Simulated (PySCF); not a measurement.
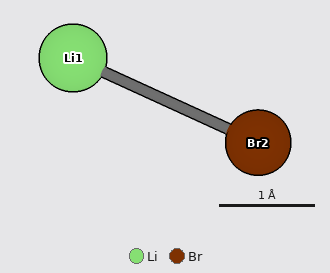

Figure 1. The input geometry (ball-and-stick view, seen at an oblique angle; atoms are numbered from 1 in the order of the input). Sticks mark near contacts. Bond lengths as drawn: Br–Li 2.20 Å.

# Run report: LiBr (charge +1), geometry relaxation

The run: geometry relaxation of LiBr, charge +1, multiplicity 2. Method and program: HF/6-31G*, UHF (PySCF 2.14.0).

The atoms were displaced at random from an optimised geometry. The geometry is that of the parent species in another charge or spin state. Figures and captions count atoms from 1; the log counts them from 0 in places.

## Input (run.py)
```python
from pyscf import gto, scf, symm
from pyscf.hessian import thermo
from pyscf.geomopt.geometric_solver import kernel as optimise

mol = gto.M(
    atom='''
Li    -0.897124     0.257878    -0.492058
Br     0.956268    -0.337215     0.532279
''',
    max_memory=1860,
    verbose=3,
    basis='6-31g*',
    charge=1,
    spin=1,
)

mf = scf.UHF(mol)
mf.conv_tol = 1e-10
mf = mf.newton()
converged, mol_eq = optimise(mf, maxsteps=80)
print('converged:', converged)
print(mol_eq.tostring())

mf.reset(mol_eq)
mol = mol_eq
mf.kernel()
e_tot = mf.e_tot
print('E = %.10f Eh' % e_tot)
hess = mf.Hessian().kernel()
modes = thermo.harmonic_analysis(mol, hess)
thermo.dump_normal_mode(mol, modes)
symm.geom.TOLERANCE = 1e-3  # for the symmetry number
th = thermo.thermo(mf, modes['freq_au'], 298.15, 101325)
thermo.dump_thermo(mol, th)
```

Run as:
```bash
OMP_NUM_THREADS=1 python run.py
```

## Log
```
#|     Arguments passed to driver run_optimizer():      |#
customengine              <pyscf.geomopt.geometric_solver.PySCFEngine object>
maxiter                   80
----------------------------------------------------------
Custom engine selected.
Bonds will be generated from interatomic distances less than 1.20 times sum of covalent radii
6 internal coordinates being used (instead of 6 Cartesians)
Internal coordinate system (atoms numbered from 1):
Distance 1-2
Translation-X 1-2
Translation-Y 1-2
Translation-Z 1-2
Rotation-A 1-2
Rotation-B 1-2
Rotation-C 1-2
<class 'geometric.internal.Distance'> : 1
<class 'geometric.internal.TranslationX'> : 1
<class 'geometric.internal.TranslationY'> : 1
<class 'geometric.internal.TranslationZ'> : 1
<class 'geometric.internal.RotationA'> : 1
<class 'geometric.internal.RotationB'> : 1
<class 'geometric.internal.RotationC'> : 1
> ===== Optimization Info: ====
> Job type: Energy minimization
> Maximum number of optimization cycles: 80
> Initial / maximum trust radius (Angstrom): 0.100 / 0.300
> Convergence Criteria:
> Will converge when all 5 criteria are reached:
>  |Delta-E| < 1.00e-06
>  RMS-Grad  < 3.00e-04
>  Max-Grad  < 4.50e-04
>  RMS-Disp  < 1.20e-03
>  Max-Disp  < 1.80e-03
> === End Optimization Info ===

Geometry optimization cycle 1
Cartesian coordinates (Angstrom)
 Atom        New coordinates             dX        dY        dZ
  Li  -0.897124   0.257878  -0.492058    0.000000  0.000000  0.000000
  Br   0.956268  -0.337215   0.532279   -0.000000  0.000000  0.000000

WARN: Mole.unit (angstrom) is changed to Bohr

WARN: HOMO -0.42006203088116 >= LUMO -0.42006203088116

converged SCF energy = -2579.32793754633  <S^2> = 0.75599654  2S+1 = 2.0059876
--------------- SecondOrderUHF_Scanner gradients ---------------
         x                y                z
0 Li     0.0293532977    -0.0094248502     0.0162230488
1 Br    -0.0293532977     0.0094248502    -0.0162230488
----------------------------------------------
cycle 1: E = -2579.32793755  dE = -2579.33  norm(grad) = 0.0492673
Step    0 : Gradient = 3.484e-02/3.484e-02 (rms/max) Energy = -2579.3279375463
Hessian Eigenvalues: 5.00000e-02 5.00000e-02 5.00000e-02 ... 5.00000e-02 5.00000e-02 9.48062e-02

Geometry optimization cycle 2
Cartesian coordinates (Angstrom)
 Atom        New coordinates             dX        dY        dZ
  Li  -0.979044   0.284181  -0.537334   -0.081920  0.026303 -0.045276
  Br   1.038188  -0.363518   0.577555    0.081920 -0.026303  0.045276
converged SCF energy = -2579.33605132454  <S^2> = 0.75611118  2S+1 = 2.0061019
--------------- SecondOrderUHF_Scanner gradients ---------------
         x                y                z
0 Li     0.0100208142    -0.0032175149     0.0055383269
1 Br    -0.0100208142     0.0032175149    -0.0055383269
----------------------------------------------
cycle 2: E = -2579.33605132  dE = -0.00811378  norm(grad) = 0.0168192
Step    1 : Displace = 9.722e-02/9.722e-02 (rms/max) Trust = 1.000e-01 (=) Grad = 1.189e-02/1.189e-02 (rms/max) E (change) = -2579.3360513245 (-8.114e-03) Quality = 1.268
Hessian Eigenvalues: 5.00000e-02 5.00000e-02 5.00000e-02 ... 5.00000e-02 5.00000e-02 6.24407e-02

Geometry optimization cycle 3
Cartesian coordinates (Angstrom)
 Atom        New coordinates             dX        dY        dZ
  Li  -1.021507   0.297815  -0.560802   -0.042463  0.013634 -0.023468
  Br   1.080651  -0.377152   0.601023    0.042463 -0.013634  0.023468
converged SCF energy = -2579.33761607258  <S^2> = 0.75616501  2S+1 = 2.0061555
--------------- SecondOrderUHF_Scanner gradients ---------------
         x                y                z
0 Li     0.0041854571    -0.0013438799     0.0023132282
1 Br    -0.0041854571     0.0013438799    -0.0023132282
----------------------------------------------
cycle 3: E = -2579.33761607  dE = -0.00156475  norm(grad) = 0.00702497
Step    2 : Displace = 5.040e-02/5.040e-02 (rms/max) Trust = 1.414e-01 (+) Grad = 4.967e-03/4.967e-03 (rms/max) E (change) = -2579.3376160726 (-1.565e-03) Quality = 1.382
Hessian Eigenvalues: 3.63607e-02 5.00000e-02 5.00000e-02 ... 5.00000e-02 5.00000e-02 5.00000e-02

Geometry optimization cycle 4
Cartesian coordinates (Angstrom)
 Atom        New coordinates             dX        dY        dZ
  Li  -1.051963   0.307594  -0.577635   -0.030457  0.009779 -0.016833
  Br   1.111107  -0.386931   0.617856    0.030457 -0.009779  0.016833
converged SCF energy = -2579.33803963999  <S^2> = 0.75619972  2S+1 = 2.0061901
--------------- SecondOrderUHF_Scanner gradients ---------------
         x                y                z
0 Li     0.0011808651    -0.0003791559     0.0006526433
1 Br    -0.0011808651     0.0003791559    -0.0006526433
----------------------------------------------
cycle 4: E = -2579.33803964  dE = -0.000423567  norm(grad) = 0.00198199
Step    3 : Displace = 3.615e-02/3.615e-02 (rms/max) Trust = 2.000e-01 (+) Grad = 1.401e-03/1.401e-03 (rms/max) E (change) = -2579.3380396400 (-4.236e-04) Quality = 1.248
Hessian Eigenvalues: 2.61021e-02 5.00000e-02 5.00000e-02 ... 5.00000e-02 5.00000e-02 5.00000e-02

Geometry optimization cycle 5
Cartesian coordinates (Angstrom)
 Atom        New coordinates             dX        dY        dZ
  Li  -1.063934   0.311438  -0.584251   -0.011970  0.003843 -0.006616
  Br   1.123078  -0.390775   0.624472    0.011970 -0.003843  0.006616
converged SCF energy = -2579.33808359907  <S^2> = 0.75621228  2S+1 = 2.0062027
--------------- SecondOrderUHF_Scanner gradients ---------------
         x                y                z
0 Li     0.0002174019    -0.0000698041     0.0001201542
1 Br    -0.0002174019     0.0000698041    -0.0001201542
----------------------------------------------
cycle 5: E = -2579.3380836  dE = -4.39591e-05  norm(grad) = 0.000364892
Step    4 : Displace = 1.421e-02/1.421e-02 (rms/max) Trust = 2.828e-01 (+) Grad = 2.580e-04/2.580e-04 (rms/max) E (change) = -2579.3380835991 (-4.396e-05) Quality = 1.168
Hessian Eigenvalues: 2.12966e-02 5.00000e-02 5.00000e-02 ... 5.00000e-02 5.00000e-02 5.00000e-02

Geometry optimization cycle 6
Cartesian coordinates (Angstrom)
 Atom        New coordinates             dX        dY        dZ
  Li  -1.066635   0.312305  -0.585743   -0.002701  0.000867 -0.001493
  Br   1.125779  -0.391642   0.625964    0.002701 -0.000867  0.001493
converged SCF energy = -2579.33808526428  <S^2> = 0.75621502  2S+1 = 2.0062054
--------------- SecondOrderUHF_Scanner gradients ---------------
         x                y                z
0 Li     0.0000151090    -0.0000048512     0.0000083505
1 Br    -0.0000151090     0.0000048512    -0.0000083505
----------------------------------------------
cycle 6: E = -2579.33808526  dE = -1.66521e-06  norm(grad) = 2.53593e-05
Step    5 : Displace = 3.206e-03/3.206e-03 (rms/max) Trust = 3.000e-01 (+) Grad = 1.793e-05/1.793e-05 (rms/max) E (change) = -2579.3380852643 (-1.665e-06) Quality = 1.065
Hessian Eigenvalues: 1.98165e-02 5.00000e-02 5.00000e-02 ... 5.00000e-02 5.00000e-02 5.00000e-02

Geometry optimization cycle 7
Cartesian coordinates (Angstrom)
 Atom        New coordinates             dX        dY        dZ
  Li  -1.066836   0.312370  -0.585855   -0.000202  0.000065 -0.000111
  Br   1.125980  -0.391707   0.626076    0.000202 -0.000065  0.000111
converged SCF energy = -2579.3380852725  <S^2> = 0.75621524  2S+1 = 2.0062056
--------------- SecondOrderUHF_Scanner gradients ---------------
         x                y                z
0 Li     0.0000001951    -0.0000000626     0.0000001078
1 Br    -0.0000001951     0.0000000626    -0.0000001078
----------------------------------------------
cycle 7: E = -2579.33808527  dE = -8.22274e-09  norm(grad) = 3.27396e-07
```

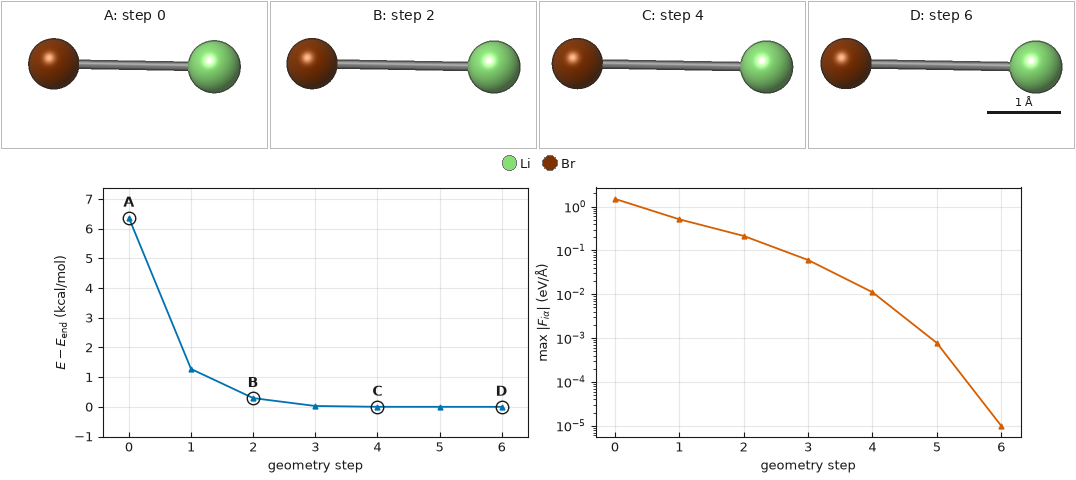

Figure 2. Frames of the relaxation (ball-and-stick view, seen at a tilt) above the curves, on which the letters mark them (steps are counted from 0).

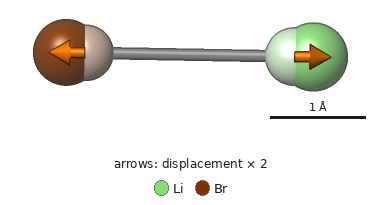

Figure 3. Start (faint) and end (solid) with the displacements as orange arrows, magnified 2 times (ball-and-stick view, seen at a tilt). The two geometries are laid on each other by the best rigid fit. The largest moves after the best rigid fit, 0.20 Å, are those of Li1 and Br2. Largest moves by element: Li 0.20 Å, Br 0.20 Å. Distances before and after: Li1–Br2 2.200 → 2.602 Å. Over 6 geometry steps the energy falls by 6.37 kcal/mol. The largest force component goes from 1.5 to under 0.0001 eV/Å. (Atoms are counted from 1 in the order of the input.)

```
Step    6 : Displace = 2.394e-04/2.394e-04 (rms/max) Trust = 3.000e-01 (=) Grad = 2.315e-07/2.315e-07 (rms/max) E (change) = -2579.3380852725 (-8.223e-09) Quality = 1.014
Hessian Eigenvalues: 1.98165e-02 5.00000e-02 5.00000e-02 ... 5.00000e-02 5.00000e-02 5.00000e-02
Converged! =D

converged: True
Li         -1.06683625        0.31236975       -0.58585496
Br          1.12598025       -0.39170675        0.62607596

WARN: HOMO -0.406754328573182 >= LUMO -0.406754328573182

converged SCF energy = -2579.3380852725  <S^2> = 0.7562152  2S+1 = 2.0062056
E = -2579.3380852725 Eh
Mode                                 0
Irrep
Freq [cm^-1]                      284.1876
Reduced mass [au]                   7.4863
Force const [Dyne/A]                0.3562
Char temp [K]                     408.8827
Normal mode                   x     y     z
       0  Li                 0.31 -0.10  0.17
       1  Br                -0.03  0.01 -0.01
temperature 298.1500 [K]
pressure 101325.00 [Pa]
Rotational constants [GHz] inf 11.68561 11.68561
Symmetry number 1
Zero-point energy (ZPE) 0.00065 [Eh]   1699.819 [J/mol]
                           tot       elec      trans        rot        vib
Entropy [J/mol/K]       236.990      5.763    164.421     60.496      6.311
Cv [J/mol/K]             27.911      0.000     12.472      8.314      7.125
Cp [J/mol/K]             36.226      0.000     20.786      8.314      7.125
Internal energy [J/mol]                      3718.434   2478.956   2855.820
Internal energy [Eh]   -2579.33464  -2579.33809
Enthalpy [J/mol]                             6197.391   2478.956   2855.820
Enthalpy [Eh]          -2579.33369
Gibbs free energy [J/mol]                  -42824.689 -15557.805    974.237
Gibbs free energy [Eh] -2579.36061
```

## Trajectory as extended XYZ (Å, eV, eV/Å), 7 frames, from step=0 to step=6
```
2
Properties=species:S:1:pos:R:3:forces:R:3 step=0 energy=-70187.08876
Li   -0.8971    0.2579   -0.4921   -1.5094   0.4846  -0.8342
Br    0.9563   -0.3372    0.5323    1.5094  -0.4846   0.8342
2
Properties=species:S:1:pos:R:3:forces:R:3 step=1 energy=-70187.30955
Li   -0.9790    0.2842   -0.5373   -0.5153   0.1655  -0.2848
Br    1.0382   -0.3635    0.5776    0.5153  -0.1655   0.2848
2
Properties=species:S:1:pos:R:3:forces:R:3 step=2 energy=-70187.35213
Li   -1.0215    0.2978   -0.5608   -0.2152   0.0691  -0.1190
Br    1.0807   -0.3772    0.6010    0.2152  -0.0691   0.1190
2
Properties=species:S:1:pos:R:3:forces:R:3 step=3 energy=-70187.36366
Li   -1.0520    0.3076   -0.5776   -0.0607   0.0195  -0.0336
Br    1.1111   -0.3869    0.6179    0.0607  -0.0195   0.0336
2
Properties=species:S:1:pos:R:3:forces:R:3 step=4 energy=-70187.36485
Li   -1.0639    0.3114   -0.5843   -0.0112   0.0036  -0.0062
Br    1.1231   -0.3908    0.6245    0.0112  -0.0036   0.0062
2
Properties=species:S:1:pos:R:3:forces:R:3 step=5 energy=-70187.36490
Li   -1.0666    0.3123   -0.5857   -0.0008   0.0002  -0.0004
Br    1.1258   -0.3916    0.6260    0.0008  -0.0002   0.0004
2
Properties=species:S:1:pos:R:3:forces:R:3 step=6 energy=-70187.36490
Li   -1.0668    0.3124   -0.5859    0.0000   0.0000   0.0000
Br    1.1260   -0.3917    0.6261    0.0000   0.0000   0.0000
```

## Summary

| quantity | value |
| --- | --- |
| outcome | converged |
| total energy | −2579.338085 hartree |
| basis functions | 46 |
| ⟨S²⟩ | 0.756 |
| zero-point energy | 0.000647 hartree |
| wavenumbers, lowest and highest | 284 cm⁻¹ |
| hardware | 1 thread of Arm Neoverse V1, 24 GiB of memory available, shared host |
| wall time | 29 s |
| peak memory | 0.14 GiB |

## Notes

The record of the run, not the program, notes: dipole of an ion depends on the origin.
